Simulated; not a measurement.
twisted h-AlN/h-SiC alternating trilayer, 27.80°: Lowdin charge (valence less population).

Method: Kohn-Sham DFT, PBE+D3(BJ), PAW (set soft_2), plane waves. Settings: cutoff 420 eV, 1×1×1 k-mesh, fixed occupations, threads 4, repeats 1×1×1. One k-point samples the zone, so gaps and level spacings can miss the band edges. The program's warnings: xc potential rough in thin density. Beside vacuum, support functions can miss their usual error bounds without a warning. Only the Γ point is sampled, in a cell whose shortest periodic width is 10 Å.

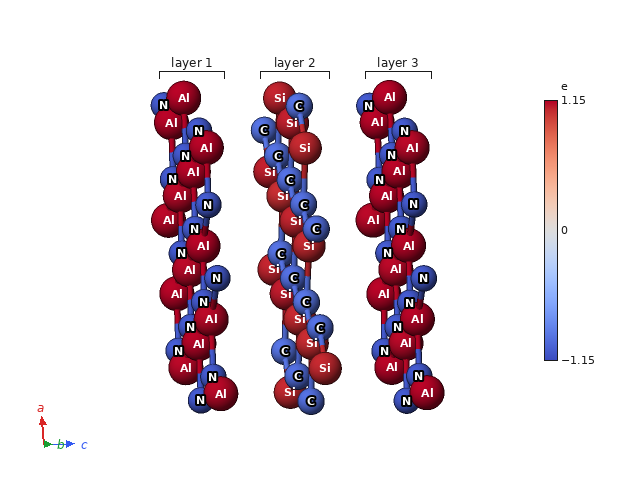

Atoms coloured by Lowdin charge (valence less population).

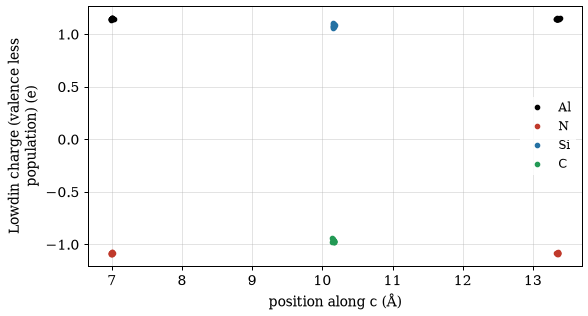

Lowdin charge (valence less population) along the cell.

Q: Describe the result.

Of the Lowdin charge (valence less population) by atom, the largest in size is 1.15 e, on Al73; means by element: Al 1.15, N -1.08, Si 1.08, C -0.96. Electrons move towards the most electronegative element, N, which turns negative.

Wall times in the study that this comes from, which may hold more runs than are used here (Al2SiCN2, 78 atoms, k-mesh 1×1×1, cutoff 420 eV), all on 4 threads of Arm Neoverse V1, shared host:

| run | level | runs | wall time |
| --- | --- | --- | --- |
| SCF and DOS | PBE+D3(BJ) | 1 | 24 s |
| SCF | PBE+D3(BJ), medium-accuracy support functions | 7 | 1.8 to 7 min each |
| SCF | PBE+D3(BJ), low-accuracy support functions | 1 | 99 s |
| SCF | PBE+D3(BJ), high-accuracy support functions | 1 | 8 min |

[Hosts, paths, dates, database ids (printed as entryN), source tags and the programs' standing remarks are cut or masked in the printed files.]
